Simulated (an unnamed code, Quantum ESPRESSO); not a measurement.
# Cu(100), 3 layers, 2×2 cell, C on a bridge site: simulated STM images, part 4 of 4

Aim: filled- and empty-state images of Cu(100), 3 layers, 2×2 cell, C on a bridge site in the Tersoff-Hamann picture.

Quantum ESPRESSO 7.5; plane-wave DFT, LDA, GBRV ultrasoft pseudopotentials; geometry and cross-check by the unnamed code with PAW datasets.

So far. Step 2 (Relaxation with the unnamed code): The relaxation lowers the energy by 63 meV an atom. Held were the atoms numbered 1, 2, 3 and 4; the forces quoted are those on the free ones. Step 4 (Potential by pp.x): The vacuum slopes by 74 meV/Å, alike on both sides: the field of the images of an uncorrected polar slab, so these levels are no clean work functions.

## 9. Cross-check with the unnamed code

As a check, the same structure is run in the unnamed code.

Level of this step: plane-wave DFT, PBE, unnamed-code PAW (unnamed code).

Contents of input.yaml:

```yaml
crystal:
  lattice:
    - [5.1053109602, 0.0, 0.0]
    - [0.0, 5.1053109602, 0.0]
    - [0.0, 0.0, 20.61]
  atoms:
    - { symbol: Cu, position: [0.0, 0.0, 0.3639010189] }
    - { symbol: Cu, position: [0.0, 0.5, 0.3639010189] }
    - { symbol: Cu, position: [0.5, 0.0, 0.3639010189] }
    - { symbol: Cu, position: [0.5, 0.5, 0.3639010189] }
    - { symbol: Cu, position: [0.25, 0.2491707659, 0.4500626246] }
    - { symbol: Cu, position: [0.25, 0.7508292341, 0.4500626246] }
    - { symbol: Cu, position: [0.75, 0.2502020871, 0.4495023798] }
    - { symbol: Cu, position: [0.75, 0.7497979129, 0.4495023798] }
    - { symbol: Cu, position: [-0.0173624674, 0.0, 0.5382784493] }
    - { symbol: Cu, position: [-0.0012797793, 0.5, 0.5374476047] }
    - { symbol: Cu, position: [0.5173624674, 0.0, 0.5382784493] }
    - { symbol: Cu, position: [0.5012797793, 0.5, 0.5374476047] }
    - { symbol: C, position: [0.25, 0.0, 0.5943662972] }
kpoints:
  mp_grid: { grid: [8, 8, 1] }
hamiltonian:
  xc: pbe
scf:
  occupations: { method: fermi_dirac, width: 0.05 }
  convergence: { dr2_threshold: 1.0e-08 }
output:
  band_densities:
    - { e_range: [-0.5, 0.0] }
    - { e_range: [0.0, 0.5] }
    - { e_range: [-1.5, 0.0] }
  write_potential: true
  write_density: true
  volumetric_format: npy
```

The run is started by

```sh
dft run input.yaml --threads 4 --pin off --max-ram 8192MiB --backend cpu --events-out ev --progress --plain --runs-dir out
```

Numbers of over 12 decimals in the logs are rounded to 6 here.

The program printed:

```text
[...]
Crystal: 13 atoms, lattice volume = 537.183 Å³
Basis set: ecut = 420 eV, 10477 PW (Γ)
Bands: 140, of which v1, the nominal top of the filled ones, is band 116 counted from 1 (115 counted from 0)
Symmetry: 4 space group operations
[...]
k-points: 25 of 64
[...]
SCF iter   1: F=—  HF=-79744.549592 eV  |F-HF|=—  |Δ(HF+E_count)|=         —  Δρ=5.09e-3  dr2=6.97e-1  ethr=1.77e-3  ⟨swp⟩=9.2  Hψ=15871  notcnv=0  defer=168
[...]
SCF iter  12: F=-79744.540358 eV  HF=-79744.540358 eV  |F-HF|=1.08e-8  |Δ(HF+E_count)|=   7.51e-8  Δρ=1.41e-6  dr2=9.59e-9  ethr=4.31e-12  ⟨swp⟩=15.7  Hψ=17466  notcnv=0
SCF 1 converged in 12 iterations: F = -79744.540358 eV  dr2 = 9.59e-9
[...]
WARN: The output density's exchange-correlation potential varies sharply where the density is thin. Do not read a vacuum level from v_tot or v_xc, or from such a field of the output density. On a cell that repeats whose density bears no net charge and no dipole along the vacuum's axis use v_es (v_loc + v_h of the components); under efield.dipole_correction with no amplitude use v_es + v_field, which holds any externa [...]
SCF converged after 12 iterations
Free energy (F): -79744.540358 eV
[...]
Internal energy: -79744.498297 eV  (E = F + TS)
E sigma→0 (E₀):  -79744.519327 eV
Entropy (-TS):   -0.042062 eV (-3.236 meV/atom)
Fermi energy:    0.961956 eV
[...]
--- Band table (eV; the first three rows and the last of 25) ---
  k-point 0: bands = [... 112 lower, 0.1650, 0.6319, 0.6553, 0.6955, 0.9225, 0.9256, 1.0254, 2.4929, ... 20 higher]
  k-point 1: bands = [... 112 lower, 0.0436, 0.3391, 0.6647, 0.7993, 1.0654, 1.0662, 1.5777, 2.5666, ... 20 higher]
  k-point 2: bands = [... 112 lower, -0.3395, 0.6115, 0.6658, 0.9930, 1.2620, 1.4568, 1.7993, 2.6070, ... 20 higher]
  k-point 24: bands = [... 112 lower, -0.5423, -0.1984, 0.1525, 0.2527, 0.5009, 1.2590, 1.9271, 2.7046, ... 20 higher]
--- Band densities, each state counted as filled ---
  window                                       electrons  max residual (eV)  cut levels
  e_range: [-0.5, 0]                            2.843750             1.1e-5           0
  e_range: [0, 0.5]                             2.218750             4.3e-5           0
  e_range: [-1.5, 0]                           13.156250             1.1e-5           0
```

The job ended after 95 s (4 threads of Arm Neoverse V1, shared host; peak memory 2.9 GiB; 6.1 min of CPU time).

This step gave:

| Item | Value |
| --- | --- |
| free energy | -79744.5404 eV |
| energy at zero smearing | -79744.5193 eV |
| smearing term TS | 0.04206 eV |
| Fermi energy | 0.9620 eV |
| corrugation, -0.5 to 0 eV, current set at 2.5 Å | 1.314 Å |
| corrugation, -0.5 to 0 eV, current set at 3.5 Å | 1.141 Å |
| decay constant κ of the states from -0.5 to 0 eV (the density falls as exp(−2κz)) | 1.323 Å⁻¹ |
| apparent barrier height (κ/0.512)², -0.5 to 0 eV | 6.665 eV |
| corrugation, 0 to 0.5 eV, current set at 2.5 Å | 1.356 Å |
| corrugation, 0 to 0.5 eV, current set at 3.5 Å | 0.8072 Å |
| decay constant κ of the states from 0 to 0.5 eV (the density falls as exp(−2κz)) | 1.299 Å⁻¹ |
| apparent barrier height (κ/0.512)², 0 to 0.5 eV | 6.431 eV |
| corrugation, -1.5 to 0 eV, current set at 2.5 Å | 1.017 Å |
| corrugation, -1.5 to 0 eV, current set at 3.5 Å | 0.8089 Å |

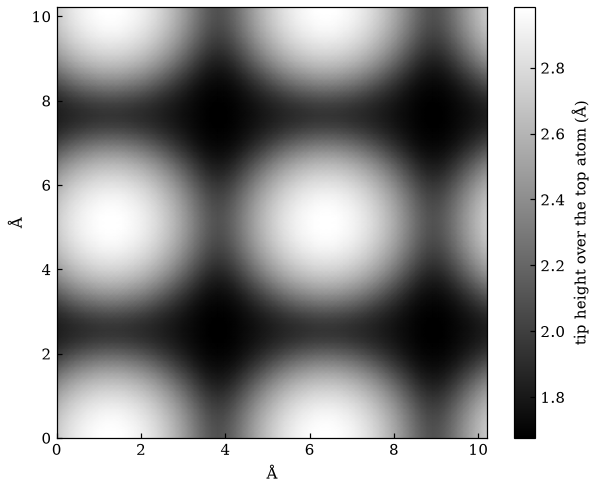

Tip height over the top atom over a1 and a2. Window -0.5 to 0 eV about the Fermi level; constant current, set by the mean density at 2.5 Å. The cell is repeated, with its origin at the lower left corner.

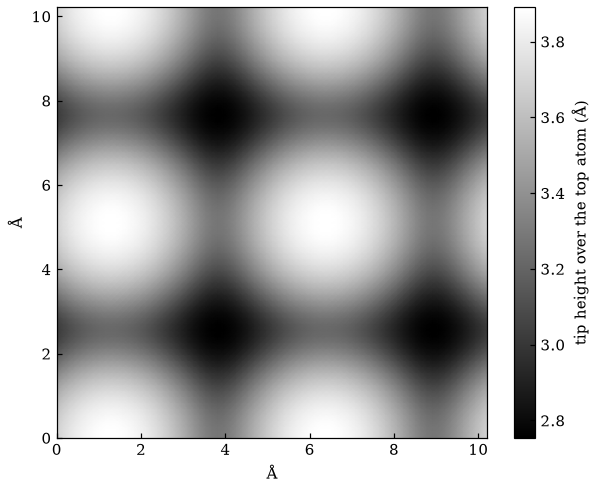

Tip height over the top atom over a1 and a2. Window -0.5 to 0 eV about the Fermi level; constant current, set by the mean density at 3.5 Å. The cell is repeated, with its origin at the lower left corner.

## 10. Ground state, with smearing = mv

How much does a setting matter? One run is repeated with a change.

Level of this step: plane-wave DFT, LDA, GBRV ultrasoft pseudopotentials (Quantum ESPRESSO 7.5).

Contents of scf.w0.in:

```
&control
  prefix = 'scf.w0'
  outdir = './out'
  pseudo_dir = './pseudo'
  calculation = 'scf'
  tprnfor = .true.
/
&system
  ibrav = 0
  nat = 13
  ntyp = 2
  ecutwfc = 40
  ecutrho = 200
  occupations = 'smearing'
  smearing = 'mv'
  degauss = 0.01
/
&electrons
  conv_thr = 1e-07
  mixing_beta = 0.4
  electron_maxstep = 120
  mixing_mode = 'local-TF'
/
ATOMIC_SPECIES
  Cu  63.5460  cu_lda_v1.2.uspp.F.UPF
  C   12.0110  c_lda_v1.2.uspp.F.UPF
CELL_PARAMETERS angstrom
  5.10531096020000 0.00000000000000 0.00000000000000
  0.00000000000000 5.10531096020000 0.00000000000000
  0.00000000000000 0.00000000000000 20.61000000000000
ATOMIC_POSITIONS crystal
  Cu  0.000000000000 0.000000000000 0.363901018900
  Cu  0.000000000000 0.500000000000 0.363901018900
  Cu  0.500000000000 0.000000000000 0.363901018900
  Cu  0.500000000000 0.500000000000 0.363901018900
  Cu  0.250000000000 0.249170765928 0.450062624627
  Cu  0.250000000000 0.750829234072 0.450062624627
  Cu  0.750000000000 0.250202087067 0.449502379770
  Cu  0.750000000000 0.749797912933 0.449502379770
  Cu  -0.017362467417 0.000000000000 0.538278449291
  Cu  -0.001279779258 0.500000000000 0.537447604733
  Cu  0.517362467417 0.000000000000 0.538278449291
  Cu  0.501279779258 0.500000000000 0.537447604733
  C   0.250000000000 0.000000000000 0.594366297196
K_POINTS automatic
  4 4 1 0 0 0
```

The run is started by

```sh
OMP_NUM_THREADS=1 mpirun -n 4 pw.x -nk 1 -in scf.w0.in > scf.w0.out
```

The program printed:

```text
[banner, memory and clock lines left out]
Program PWSCF v.7.5 starts
[citation notice left out]

[...]
Message from routine setup:
[...]
bravais-lattice index     =            0
     lattice parameter (alat)  =       9.6476  a.u.
     unit-cell volume          =    3625.0917 (a.u.)^3
     number of atoms/cell      =           13
     number of atomic types    =            2
     number of electrons       =       232.00
     number of Kohn-Sham states=          139
     kinetic-energy cutoff     =      40.0000  Ry
     charge density cutoff     =     200.0000  Ry
     scf convergence threshold =      1.0E-07
     mixing beta               =       0.4000
     number of iterations used =            8  local-TF  mixing
     Exchange-correlation= SLA  PZ   NOGX NOGC
                           (   1   1   0   0   0   0   0)

[...]
PseudoPot. # 1 for Cu read from file:
     ./pseudo/cu_lda_v1.2.uspp.F.UPF
     Pseudo is Ultrasoft + core correction, Zval = 19.0
     Generated by new atomic code, or converted to UPF format
     Using radial grid of  867 points,  6 beta functions with:
                l(1) =   0
                l(2) =   0
                l(3) =   1
                l(4) =   1
                l(5) =   2
                l(6) =   2
     Q(r) pseudized with  8 coefficients,  rinner =    1.150   1.150   1.150
                                                       1.150   1.150

     PseudoPot. # 2 for C  read from file:
     ./pseudo/c_lda_v1.2.uspp.F.UPF
     Pseudo is Ultrasoft + core correction, Zval =  4.0
     Generated by new atomic code, or converted to UPF format
     Using radial grid of  721 points,  4 beta functions with:
                l(1) =   0
                l(2) =   0
                l(3) =   1
                l(4) =   1
     Q(r) pseudized with  8 coefficients,  rinner =    1.100   1.100   1.100

     atomic species   valence    mass     pseudopotential
     Cu               19.00    63.54600     Cu( 1.00)
     C                 4.00    12.01100     C ( 1.00)

      4 Sym. Ops. (no inversion) found ( 2 have fractional translation)

[...]
number of k points=     9  Marzari-Vanderbilt smearing, width (Ry)=  0.0100
[...]
Dense  grid:   173239 G-vectors     FFT dimensions: (  48,  45, 180)

     Smooth grid:   124021 G-vectors     FFT dimensions: (  40,  40, 160)

     Initial potential from superposition of free atoms

     starting charge     219.9999, renormalised to     232.0000

     negative rho (up, down):  7.550E-04 0.000E+00
     Starting wfcs are  160 randomized atomic wfcs

     Self-consistent Calculation

     iteration #  1     ecut=    40.00 Ry     beta= 0.40
     Davidson diagonalization with overlap
     ethr =  1.00E-02,  avg # of iterations =  9.9

     negative rho (up, down):  1.689E-01 0.000E+00

     total energy              =   -4834.08026476 Ry
     estimated scf accuracy    <     156.48155176 Ry

     iteration #  2     ecut=    40.00 Ry     beta= 0.40
[...]
negative rho (up, down):  9.035E-02 0.000E+00

[...]
total energy              =   -4853.03236291 Ry
     estimated scf accuracy    <       5.43304268 Ry

     iteration #  3     ecut=    40.00 Ry     beta= 0.40
[...]
negative rho (up, down):  5.191E-02 0.000E+00

[...]
total energy              =   -4853.18998460 Ry
     estimated scf accuracy    <       1.00476633 Ry

     iteration #  4     ecut=    40.00 Ry     beta= 0.40
[...]
negative rho (up, down):  4.223E-02 0.000E+00

[...]
total energy              =   -4853.32435618 Ry
     estimated scf accuracy    <       0.10523987 Ry

     iteration #  5     ecut=    40.00 Ry     beta= 0.40
[...]
negative rho (up, down):  2.348E-02 0.000E+00

[...]
total energy              =   -4853.31971895 Ry
     estimated scf accuracy    <       0.06741773 Ry

     iteration #  6     ecut=    40.00 Ry     beta= 0.40
[...]
negative rho (up, down):  1.469E-02 0.000E+00

[...]
total energy              =   -4853.31970032 Ry
     estimated scf accuracy    <       0.04537337 Ry

[...]
iteration # 16     ecut=    40.00 Ry     beta= 0.40
[...]
negative rho (up, down):  9.237E-04 0.000E+00

[...]
total energy              =   -4853.31954020 Ry
     estimated scf accuracy    <       0.00001021 Ry

     iteration # 17     ecut=    40.00 Ry     beta= 0.40
[...]
negative rho (up, down):  6.455E-04 0.000E+00

[...]
total energy              =   -4853.31953922 Ry
     estimated scf accuracy    <       0.00000182 Ry

     iteration # 18     ecut=    40.00 Ry     beta= 0.40
[...]
negative rho (up, down):  4.526E-04 0.000E+00

[...]
total energy              =   -4853.31953861 Ry
     estimated scf accuracy    <       0.00000076 Ry

     iteration # 19     ecut=    40.00 Ry     beta= 0.40
[...]
negative rho (up, down):  3.731E-04 0.000E+00

[...]
End of self-consistent calculation

          k = 0.0000 0.0000 0.0000 ( 15523 PWs)   bands (ev):

  -111.9412-111.9334-111.3610-111.3560-111.2336-111.2286-110.9272-110.9223
  -110.8702-110.8653-110.8065-110.8016 -70.0628 -70.0097 -69.6719 -69.6644
   -69.5951 -69.5606 -69.2419 -69.2043 -69.2015 -69.1906 -69.1846 -69.1728
   -69.1072 -69.0770 -69.0704 -69.0647 -69.0592 -69.0468 -68.8179 -68.7954
   -68.7908 -68.7601 -68.7568 -68.7472 -68.7429 -68.7228 -68.7186 -68.7029
   -68.6989 -68.6796 -68.6754 -68.6623 -68.6576 -68.6443 -68.6265 -68.6221
   -10.0640  -7.8082  -5.2645  -4.5989  -4.5903  -4.3682  -4.3432  -4.3348
    -4.2843  -4.1876  -3.9510  -3.9169  -3.7443  -3.7290  -3.6585  -3.6550
    -3.5423  -3.2907  -3.0657  -3.0334  -2.8940  -2.8813  -2.7778  -2.7459
    -2.7441  -2.6622  -2.5683  -2.5393  -2.4501  -2.4357  -2.4355  -2.4073
    -2.3514  -2.3077  -2.2006  -2.1566  -2.0812  -2.0774  -1.9146  -1.8709
    -1.8249  -1.8055  -1.7035  -1.6170  -1.6129  -1.4809  -1.4244  -1.4183
    -1.4026  -1.3863  -1.3568  -1.2839  -1.2732  -1.2655  -1.1763  -1.1641
    -1.1345  -1.1183  -1.0634  -1.0621  -1.0542  -1.0101  -0.7106  -0.6662
    -0.3671   0.0865   0.0983   0.1550   0.3653   0.3690   0.4902   1.9469
     2.3207   2.9033   3.2190   3.3040   3.7295   3.9552   5.2847   5.4110
     5.8653   6.0356   6.2565   6.3031   6.6572   7.2059   7.5562   7.9251
     8.1376   8.1443   8.5507

          k = 0.0000 0.2500 0.0000 ( 15493 PWs)   bands (ev):

  -111.9412-111.9334-111.3603-111.3567-111.2329-111.2293-110.9271-110.9222
  -110.8703-110.8653-110.8065-110.8016 -70.0627 -70.0097 -69.6715 -69.6640
   -69.5951 -69.5606 -69.2341 -69.2069 -69.1996 -69.1897 -69.1855 -69.1800
   -69.0984 -69.0761 -69.0714 -69.0639 -69.0600 -69.0557 -68.8178 -68.7890
   -68.7845 -68.7601 -68.7569 -68.7471 -68.7429 -68.7293 -68.7250 -68.7029
   -68.6989 -68.6797 -68.6754 -68.6627 -68.6580 -68.6443 -68.6265 -68.6221
   -10.0054  -7.4956  -5.3033  -5.0042  -4.4088  -4.3352  -4.2864  -4.2599
    -4.1654  -4.0402  -3.8736  -3.8728  -3.7312  -3.6563  -3.6152  -3.5347
    -3.4689  -3.2997  -3.0893  -3.0818  -2.9713  -2.8760  -2.8476  -2.8235
    -2.7996  -2.7658  -2.5823  -2.5017  -2.4682  -2.4655  -2.4223  -2.3834
    -2.3017  -2.2795  -2.2357  -2.1707  -2.1681  -2.0737  -2.0626  -1.9344
    -1.8150  -1.7709  -1.7674  -1.7235  -1.6861  -1.6307  -1.5627  -1.5436
    -1.4861  -1.4453  -1.4341  -1.3933  -1.3603  -1.3210  -1.3001  -1.2539
    -1.2189  -1.2086  -1.1999  -1.1354  -1.0891  -1.0406  -1.0090  -0.9465
    -0.9310   0.0823   0.1303   0.4454   0.7143   0.8951   1.2615   2.0651
     2.4611   2.8074   3.0662   3.4480   3.9338   4.2091   5.0475   5.0710
     5.6506   6.0908   6.4055   6.4350   6.7202   7.0285   7.8539   8.1256
     8.1826   8.4300   8.8268

[...]
the Fermi energy is     0.4261 ev

!    total energy              =   -4853.31953858 Ry
     estimated scf accuracy    <       0.00000007 Ry
     smearing contrib. (-TS)   =      -0.00170422 Ry
     internal energy E=F+TS    =   -4853.31783436 Ry

     The total energy is F=E-TS. E is the sum of the following terms:
     one-electron contribution =  -29335.33694794 Ry
     hartree contribution      =   14675.62609270 Ry
     xc contribution           =    -461.47583671 Ry
     ewald contribution        =   10267.86885760 Ry

     convergence has been achieved in  19 iterations

     negative rho (up, down):  3.731E-04 0.000E+00

     Forces acting on atoms (cartesian axes, Ry/au):

     atom    1 type  1   force =     0.00160748   -0.00000000    0.02372376
     atom    2 type  1   force =    -0.00004515    0.00000000    0.02205843
     atom    3 type  1   force =    -0.00160748    0.00000000    0.02372376
     atom    4 type  1   force =     0.00004515    0.00000000    0.02205843
     atom    5 type  1   force =     0.00000000    0.00008415   -0.00176034
     atom    6 type  1   force =     0.00000000   -0.00008415   -0.00176034
     atom    7 type  1   force =     0.00000000   -0.00077053    0.00049271
     atom    8 type  1   force =     0.00000000    0.00077053    0.00049271
     atom    9 type  1   force =     0.00679460    0.00000000   -0.00679627
     atom   10 type  1   force =    -0.00071429    0.00000000   -0.02096566
     atom   11 type  1   force =    -0.00679460    0.00000000   -0.00679627
     atom   12 type  1   force =     0.00071429    0.00000000   -0.02096566
     atom   13 type  2   force =     0.00000000    0.00000000   -0.03350527

     Total force =     0.065569     Total SCF correction =     0.001169

[...]
```

Hardware: 4 MPI ranks.

Beside the run it was changed from:

| quantity | this run | unchanged run | difference |
| --- | --- | --- | --- |
| free energy (eV) | -66032.78 | -66032.81 | 0.030 |
| SCF iterations | 19 | 20 |  |

The free energy moves by +2.3 meV an atom.

## 11. Summary of results

- corrugation, -0.5 to 0 eV, current set at 2.5 Å: 1.31 Å
- corrugation, 0 to 0.5 eV, current set at 2.5 Å: 1.35 Å
- corrugation, -1.5 to 0 eV, current set at 2.5 Å: 1.06 Å

The largest range of heights, 1.35 Å, belongs to the window 0 to 0.5 eV. For filled states (-0.5 to 0 eV) the brightest point lies 0.0 Å, in the plane, from a top C atom, and the map's contrast (largest over least) is 71. For empty states (0 to 0.5 eV) the brightest point lies 0.0 Å, in the plane, from a top C atom, and the map's contrast (largest over least) is 24. Corrugations from the two codes differ by at most 0.04 Å. The unnamed code ran under PBE. The images are Tersoff-Hamann maps for an s-wave tip at heights below those of a real microscope, with no tip-induced band bending.

[Logs are printed without paths, hosts, clocks, repeated set-up lines and the standing remarks that a program may print on its own settings, such as how far it seeks lower states.]

[Hosts, paths, dates, database ids (printed as entryN), source tags and the programs' standing remarks are cut or masked in the printed files.]

[Maps of the electrostatic potential energy from the unnamed code leave out the sawtooth potential of an applied field or a dipole correction, so their vacuum need not be flat; planar profiles and work functions include it.]
